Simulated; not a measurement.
## Atomic calculation, with input and output: O⁺

The O⁺ ion in the configuration [He] 2s2 2p3 (high spin). Computed at this level: scalar-relativistic Kohn-Sham, BLYP, spin-polarised, spherical densities, finite nucleus (the in-house radial solver).

**Results in brief**

- outcome: converged
- total energy: −74.627707 hartree
- kinetic energy: 74.588434 hartree
- electron–nucleus energy: −173.121030 hartree
- Hartree energy: 32.000850 hartree
- exchange–correlation energy: −8.095961 hartree
- radius at density 0.001 e/bohr³: 2.85 bohr
- SCF iterations: 30
- hardware: 1 CPU thread, shared host

**Input file**
```
Z 8
configuration [He] 2s2 2p3 2p0
relativity scalar-relativistic
functional b88,lyp
spin polarised
nucleus finite rms 2.6991 fm
c 137.035999084
```

Energies in input and log are in hartree, lengths in bohr (the nuclear radius in fm).

**The program's output**
```
1s      1   1.0000         -19.62563641
2s      1   1.0000          -1.51608089
2p      1   3.0000          -0.96172031
1s      2   1.0000         -19.54985867
2s      2   1.0000          -1.31928125
2p      2   0.0000          -0.76827113
Etot -74.62770692199425
Ekin 74.58843406330021
Encl -173.1210299223095
Eh 32.00085018818884
Exc -8.095961251173804
err 1.9408852910879375e-09
it 30
```

**Orbitals**

```
orbital  occupation  energy (eV)  ⟨r⟩ (bohr)  outer maximum (bohr)
  1s up           1     −534.041      0.1998                 0.129
1s down           1     −531.979      0.1991                 0.129
  2s up           1      −41.255       1.073                 0.847
2s down           1      −35.899       1.115                 0.864
  2p up           3      −26.170       1.084                 0.768
```

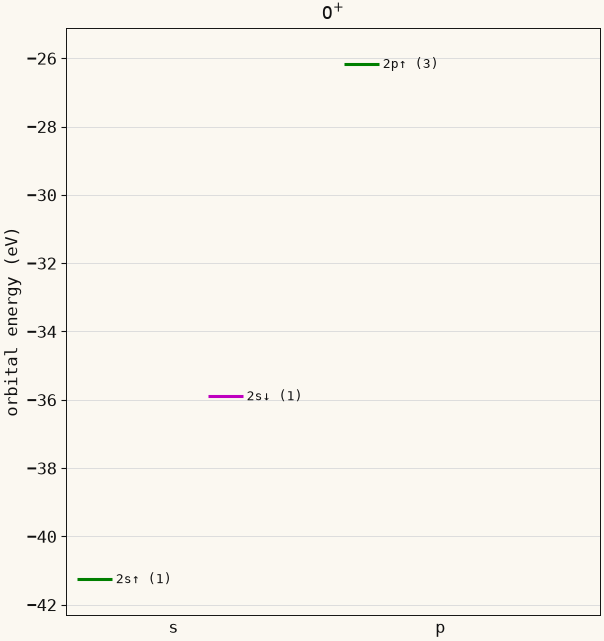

**Figure 1.** The outer levels are drawn by angular momentum (occupations in brackets, up spins at the left of each column and down spins at the right). The highest occupied level is 2p up at −26.2 eV. From the top down the occupied levels run 2p up (−26.2 eV), 2s down (−35.9 eV), 2s up (−41.3 eV). The largest exchange splitting (down less up) among the shells drawn in both spins is that of 2s, 5.36 eV.

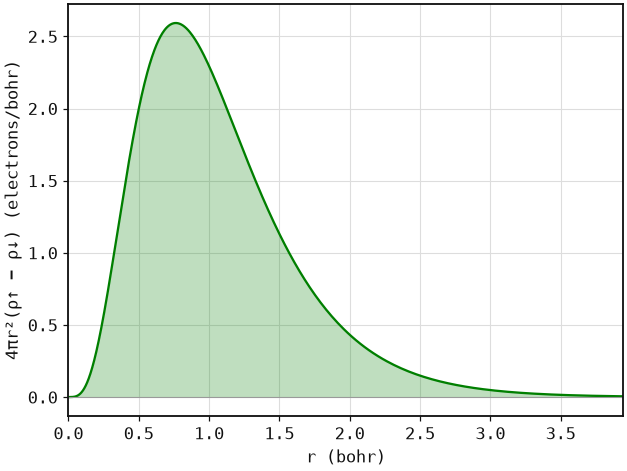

**Figure 2.** The radial spin density. The curve integrates to 3 unpaired electrons, held by 2p (+3). Its largest value, 2.59 electrons/bohr, lies near r = 0.76 bohr. Regions of the opposite sign are negligible.

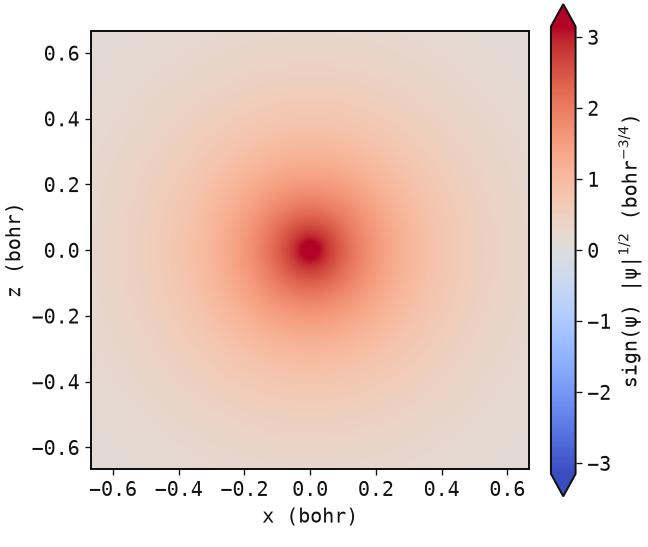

**Figure 3.** The 1s orbital of down spin. In the xz plane through the nucleus, the colour gives the signed square root of ψ. The radial function comes from the spherical calculation and is multiplied by a real spherical harmonic; the overall sign is chosen so that the largest lobe of P(r) is positive; at the scalar-relativistic level it is the large component. It has no angular node and no radial node. The maximum of P² lies at 0.129 bohr, ⟨r⟩ = 0.199 bohr, 90 % of the charge lies within 0.357 bohr, and the eigenvalue is −532.0 eV, with 1 electron in the shell for this spin.

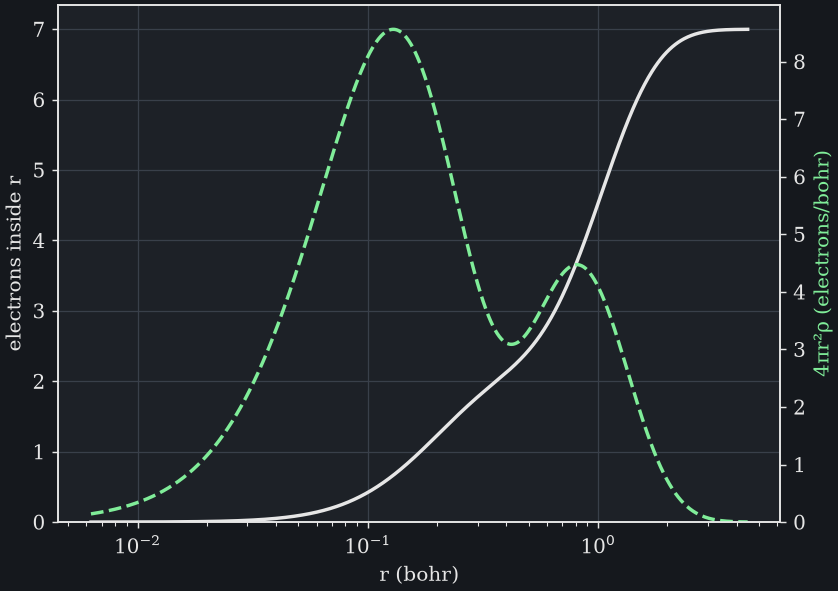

**Figure 4.** The number of electrons inside radius r (solid) and the radial density 4πr²ρ (dashed). The count levels off at 7 electrons. Half of them lie within 0.765 bohr, 90 % within 1.65 bohr and 99 % within 2.64 bohr. The radial density has a minimum at 0.422 bohr, where the count stands at 2.2; this parts the shells that the density resolves.

Timing: the run behind this needed 0.12 s on one thread (processor not recorded).
